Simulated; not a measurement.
Single-point calculation, with input and output: TiCl2F2 (charge −1)

The run: single-point calculation of TiCl2F2, charge −1, multiplicity 2. Method and program: UKS PBE1PBE/ANO-RCC-VTZP.

The geometry comes from this level: PBE0-D4/def2-TZVP.

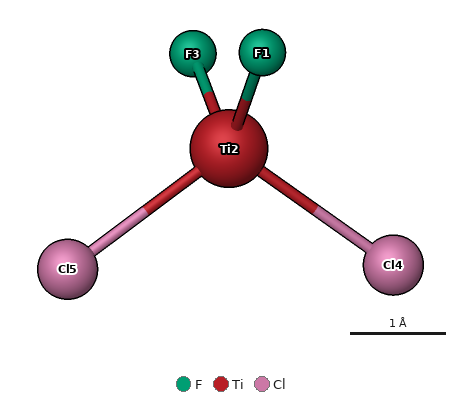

The input geometry (ball-and-stick view, seen at a tilt; atoms are numbered from 1 in the order of the input). Sticks mark near contacts. Bond lengths as drawn: Cl–Ti 2.17 Å and F–Ti 1.73 Å.

### Input file
```yaml
crystal:
  periodic: [false, false, false]
  atoms:
    - {symbol: F, position_ang: [-0.136693, -0.246711, 1.769273]}
    - {symbol: Ti, position_ang: [0.055164, -0.056385, 0.057064]}
    - {symbol: F, position_ang: [1.386132, -1.030021, -0.477026]}
    - {symbol: Cl, position_ang: [-1.758201, -0.694183, -0.949849]}
    - {symbol: Cl, position_ang: [0.453588, 2.027311, -0.399452]}
basis:
  gaussian: {orbitals: ANO-RCC-VTZP, point_charges: [{charge: 1.00, position_ang: [6.292, -0.052, 0.833]}]}
total_charge: -1
magnetization: {spin_polarized: true, initial_magnetization: 1}
hamiltonian: {xc: {name: PBE1PBE}}
```

Run on 4 threads of AMD EPYC, 23 GiB of memory available, shared host.

Command:
```bash
dft run in.yaml --threads 4 --pin off --events-out ev --progress --plain --max-ram 10444MiB
```

### What the program printed
```
Error: YAML parse error: error: line 13 column 19: hamiltonian.xc: no functional is named "PBE1PBE"; the names, which are not case-sensitive, are SVWN5, SPW92, PBE, PBE0, PBEsol, revPBE, revPBE0, RPBE, rPW86-PBE, HSE06, wPBEh, LC-wPBE, HISS, HF, BLYP, B3LYP, B3LYP5, BHLYP, CAM-B3LYP, r2SCAN, r2SCANh, r2SCAN0, r2SCAN50, B97, wB97, wB97X, wB97X-V, B97M-V, wB97M-V, B2PLYP, B2GP-PLYP, PBE0-DH, PBE-QIDH
  --> <input>:13:19
   |
11 | total_charge: -1
12 | magnetization: {spin_polarized: true, initial_magnetization: 1}
13 | hamiltonian: {xc: {name: PBE1PBE}}
   |                   ^ hamiltonian.xc: no functional is named "PBE1PBE"; the names, which are not case-sensitive, are SVWN5, SPW92, PBE, PBE0, PBEsol, revPBE, revPBE0, RPBE, rPW86-PBE, HSE06, wPBEh, LC-wPBE, HISS, HF, BLYP, B3LYP, B3LYP5, BHLYP, CAM-B3LYP, r2SCAN, r2SCANh, r2SCAN0, r2SCAN50, B97, wB97, wB97X, wB97X-V, B97M-V, wB97M-V, B2PLYP, B2GP-PLYP, PBE0-DH, PBE-QIDH
```

### What the run reported

```tsv
quantity	value
outcome	refused by the program
```

The input was spoiled on purpose: method. The program refused the input: “YAML parse error: error: line 13 column 19: hamiltonian.xc: no functional is named "PBE1PBE" …”

The run behind this (5 atoms in its input) lasted 0.05 s of wall time on 4 threads of AMD EPYC 7B13. The machine was shared, so the time is rough. The program was a development build.
